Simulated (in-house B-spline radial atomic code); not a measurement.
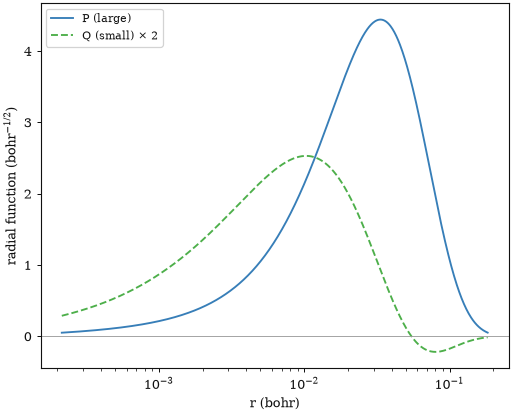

The Np⁹⁰⁺ ion; electrons: [He] 2p1 (open shells shared over both j by 2j + 1). Theory: Dirac-Hartree-Fock, average of configuration, Fermi nucleus, basis-set limit (computed with an in-house B-spline radial code).

```
Z = 93
electrons = 3.0
configuration = [He] 2p1
hamiltonian = dirac
method = hf
spin_polarised = False
nucleus = fermi
rms_radius = 5.743554869145866
mass_number = 237
atomic_mass = 237.04817164
speed_of_light = 137.035999084
```

The plot shows the large and small radial components of one occupied spinor.

Question: Which spinor (n, l, j) is it?

Answer: It is 2p1/2. The spinor has κ = 1: the large component has l = 1 and 0 radial nodes, the small one has l = 0. The small component carries 3.3 % of the norm; ⟨r⟩ = 0.0429 bohr and the eigenvalue is −33.51 keV. The nodes of P give n − l − 1 and its extent picks the shell; Q has as many nodes as P for κ < 0 and one more for κ > 0.

The run behind this needed 0.17 s of wall time on one thread (processor not recorded).
